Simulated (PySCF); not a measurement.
**NMR shielding calculation of C4H7GeP**

C4H7GeP, SMILES [PH2][GeH]1[CH]=CC=[CH]1, computed with GIAO PBE0/pcSseg-1 NMR shielding, non-relativistic, gas phase (PySCF 2.14.0).

The geometry comes from this level: GFN2-xTB. Figures and captions count atoms from 1; the log counts them from 0 in places.

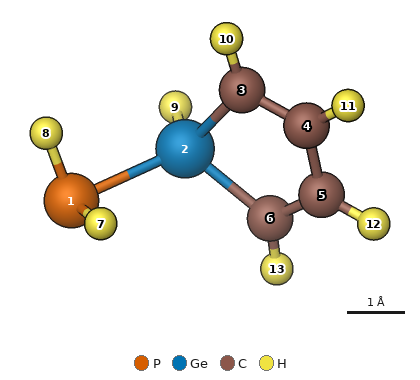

Fig. 1: The structure (ball-and-stick view, seen at a tilt; atoms are numbered from 1 in the order of the input). Sticks mark near contacts. Bond lengths as drawn: C–C 1.34 to 1.46 Å, C–Ge 1.96 to 1.97 Å, C–H 1.08 Å, Ge–H 1.52 Å, Ge–P 2.32 Å and H–P 1.39 Å.

**Input file**
```
{"job": {"kind": "nmr", "xc": "PBE0", "basis": "pcSseg-1"}, "charge": 0, "multiplicity": 1}
P      2.803449     0.070722    -0.585781
Ge     0.566508    -0.485603    -0.828528
C     -0.442975    -1.054096     0.761067
C     -1.401089    -0.154378     0.997173
C     -1.522887     0.970064     0.078025
C     -0.669914     1.031746    -0.948294
H      2.545164     0.779999     0.579870
H      3.079031    -1.095251     0.117714
H      0.406152    -1.454787    -1.987001
H     -0.283950    -1.915161     1.387853
H     -2.093287    -0.222979     1.826079
H     -2.298592     1.702793     0.257339
H     -0.691998     1.827418    -1.673245
```

The first line tells a small driver script what to run in PySCF; the rest is the geometry in Å.

Run as:
```bash
OMP_NUM_THREADS=1 python <driver script> task.json out
```

**What the program printed**
```
coarse grid: 51856 points
cycle   1  E = -2574.0368840039  dE =  4.741e-02  |g| = 9.161e-01  |ddm| = 3.510e+00
cycle   2  E = -2573.9983234058  dE =  3.856e-02  |g| = 9.682e-01  |ddm| = 1.074e+00
cycle   3  E = -2574.1132974420  dE = -1.150e-01  |g| = 8.903e-02  |ddm| = 7.032e-01
cycle   4  E = -2574.1148213849  dE = -1.524e-03  |g| = 3.102e-02  |ddm| = 1.239e-01
cycle   5  E = -2574.1151052095  dE = -2.838e-04  |g| = 9.971e-03  |ddm| = 4.175e-02
cycle   6  E = -2574.1151280081  dE = -2.280e-05  |g| = 3.181e-03  |ddm| = 9.854e-03
cycle   7  E = -2574.1151303678  dE = -2.360e-06  |g| = 7.102e-04  |ddm| = 3.209e-03
final grid: 107400 points
cycle   8  E = -2574.1151274158  dE =  7.460e-08  |g| = 1.027e-03  |ddm| = 3.079e-03
cycle   9  E = -2574.1151270023  dE =  4.136e-07  |g| = 1.676e-03  |ddm| = 2.883e-03
cycle  10  E = -2574.1151276728  dE = -6.705e-07  |g| = 1.948e-04  |ddm| = 1.662e-03
cycle  11  E = -2574.1151276829  dE = -1.007e-08  |g| = 2.502e-05  |ddm| = 2.000e-04
cycle  12  E = -2574.1151276830  dE = -1.410e-10  |g| = 3.314e-06  |ddm| = 2.978e-05
```

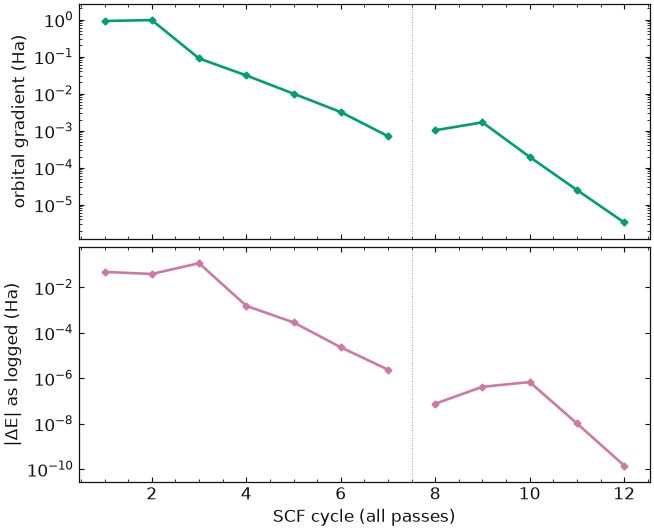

Fig. 2: Convergence of the self-consistent field: orbital gradient and size of the energy change against the SCF cycle. The dotted line marks the change from a coarse to the final integration grid. The first 7 cycles use a coarse grid, the final grid takes over at cycle 8, and the field converges after 12 cycles in all.

```
converged SCF energy = -2574.1151276830

GIAO shielding tensors (ppm)
atom      isotropic    diamagn.    paramagn.     s11        s22        s33       span
  0 P      620.651     965.993    -345.342    557.789    613.673    690.490    132.702
  1 Ge    1420.040    2755.611   -1335.571   1290.792   1435.905   1533.422    242.630
  2 C       43.854     259.368    -215.514    -61.383     29.775    163.170    224.553
  3 C       36.856     254.941    -218.085    -77.888     46.045    142.411    220.300
  4 C       35.773     254.827    -219.054    -79.761     44.999    142.082    221.842
  5 C       47.941     258.848    -210.907    -55.703     32.968    166.558    222.261
  6 H       30.555      29.592       0.963     24.547     28.463     38.654     14.106
  7 H       30.251      29.366       0.885     24.336     27.437     38.981     14.646
  8 H       26.568      28.661      -2.093     20.203     20.811     38.691     18.488
  9 H       25.108      32.278      -7.170     23.172     24.324     27.827      4.656
 10 H       24.567      30.937      -6.370     22.441     23.038     28.221      5.780
 11 H       24.549      30.664      -6.116     22.386     23.041     28.219      5.834
 12 H       25.206      31.658      -6.451     23.667     24.075     27.877      4.210
```

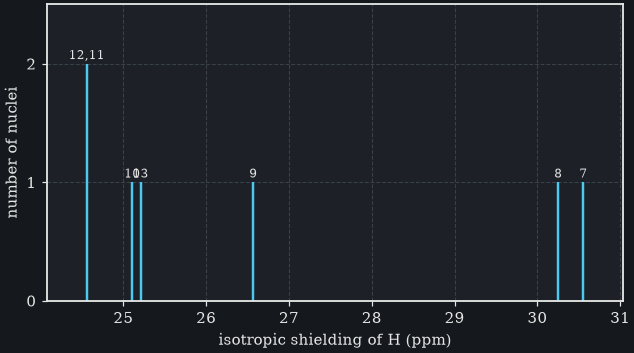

Fig. 3: Isotropic shieldings of the hydrogen nuclei in this fixed geometry, labelled by atom number; shielding grows to the right, so chemical shift grows to the left. The least shielded is H12 (24.5 ppm), the most shielded H7 (30.6 ppm).

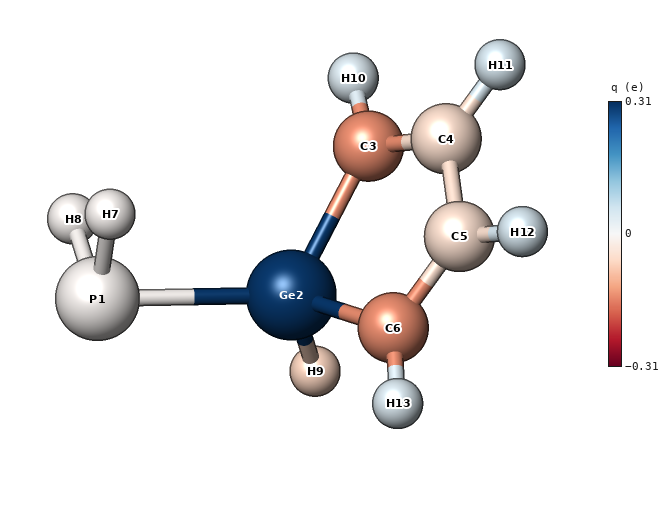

Fig. 4: Hirshfeld charges, as the colour of each atom (ball-and-stick view, seen at a tilt; atoms are numbered from 1 in the order of the input). By element: P −0.01, Ge +0.30, C −0.14 to −0.05 and H −0.07 to +0.05 e.

**Summary**

- outcome: converged
- total energy: −2574.115128 hartree
- HOMO: −6.77 eV
- LUMO: −1.54 eV
- dipole moment: 1.01 D
- isotropic shielding, P: 620.7 ppm
- isotropic shielding, Ge: 1420.0 ppm
- isotropic shielding, C: 35.8 to 47.9 ppm
- isotropic shielding, H: 24.5 to 30.6 ppm
- hardware: 1 CPU thread, shared host
- wall time: 23 s
- peak memory: 0.84 GiB

Spin–orbit coupling is left out, which matters for the heavy atoms.

Hardware used: one thread of Arm Neoverse V1. The machine was shared with other jobs.
